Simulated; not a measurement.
# C$_{2}$H$_{4}$ClNS: molecular dynamics

C$_{2}$H$_{4}$ClNS, set up with RKS PBE, rpa/def2-SVP.

The geometry comes from this level: PBE0-D4/def2-TZVP.

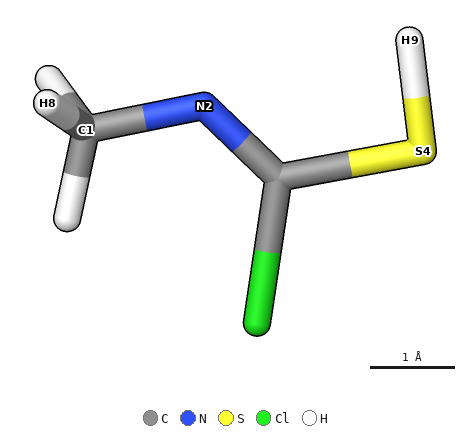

*The input geometry (stick view, seen at a tilt; atoms are numbered from 1 in the order of the input).*

Bond lengths as drawn: C–Cl 1.77 Å, C–H 1.09 Å, C–N 1.24 to 1.43 Å, C–S 1.75 Å and H–S 1.34 Å.

### The input
```yaml
crystal:
  periodic: [false, false, false]
  atoms:
    - {symbol: C, position_ang: [1.052622, 0.673648, 0.643375]}
    - {symbol: N, position_ang: [-0.026979, -0.248018, 0.438258]}
    - {symbol: C, position_ang: [-0.664631, -0.348682, -0.621968]}
    - {symbol: S, position_ang: [-1.984914, -1.462543, -0.900045]}
    - {symbol: Cl, position_ang: [-0.391829, 0.603242, -2.090177]}
    - {symbol: H, position_ang: [1.272253, 1.292635, -0.231338]}
    - {symbol: H, position_ang: [1.947567, 0.110649, 0.919553]}
    - {symbol: H, position_ang: [0.806582, 1.320431, 1.489150]}
    - {symbol: H, position_ang: [-1.922171, -1.987664, 0.336091]}
basis:
  gaussian: {orbitals: def2-SVP}
hamiltonian: {xc: {name: PBE}}
correlation: {method: rpa}
md: {timestep: 0.5 fs, n_steps: 20, ensemble: nvt_nose_hoover, temperature: 700, initial_velocities: maxwell_boltzmann, seed: 581}
```

Hardware: 4 threads of Arm Neoverse V2, 23 GiB of memory available, shared host.

Command:
```bash
dft run in.yaml --threads 4 --pin off --events-out ev --progress --plain --max-ram 10444MiB
```

### Log
```
Error: forces are implemented only for Hartree–Fock and Kohn–Sham states of molecules, for MP2, coupled cluster and FCI on these and for active spaces without a correction or with SC-NEVPT2: ask for no forces
```

### What the run reported

| quantity | value |
| --- | --- |
| outcome | refused by the program |

### What went wrong

The program refused the input: “forces are implemented only for Hartree–Fock and Kohn–Sham states of molecules, for MP2, coupled cluster and FCI on these and for active spaces without a correction or with SC-NEVPT2: ask for no forces”

The run behind this (9 atoms in its input) lasted 0.05 s of wall time on 4 threads of Arm Neoverse V2. The machine was shared, so the time is rough. The program was a development build.
